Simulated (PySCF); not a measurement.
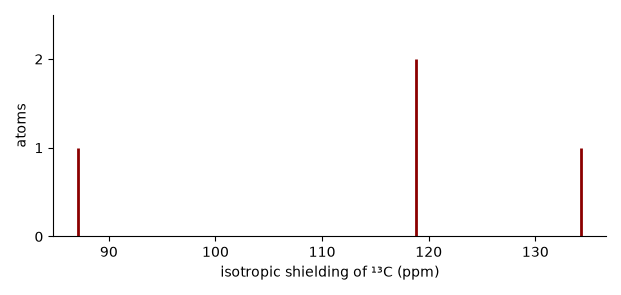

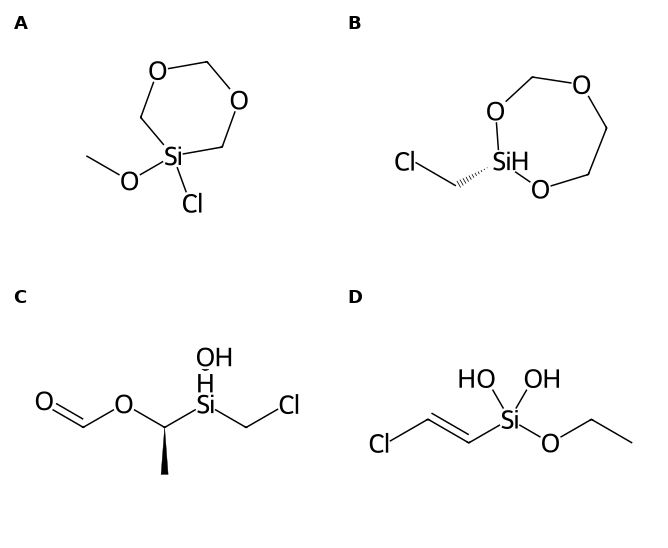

The sticks are computed shieldings of one of the molecules, for one fixed geometry (GFN2-xTB) with near-equal lines merged to their mean. Low shielding means a high chemical shift. Method: GIAO PBE0/pcSseg-1 NMR shielding, non-relativistic, gas phase (PySCF 2.14.0).

### Match the spectrum to a structure.

A, `CO[Si]1(Cl)COCOC1`. Its 4 C atoms give lines at 87.1, 118.8 (2 atoms), 134.3 ppm.

The geometry is semi-empirical. Around Si such bond lengths and angles can be off by a tenth of an ångström or more and by several degrees, and values that hang on the shape move with them.

Run times: 4 timed runs behind this (PBE0/pcSseg-1 NMR shielding; inputs of 18 atoms) took 31 to 38 s of wall time each, on one thread of Intel Xeon 6975P-C. The hosts were shared with other jobs, which can slow a run.
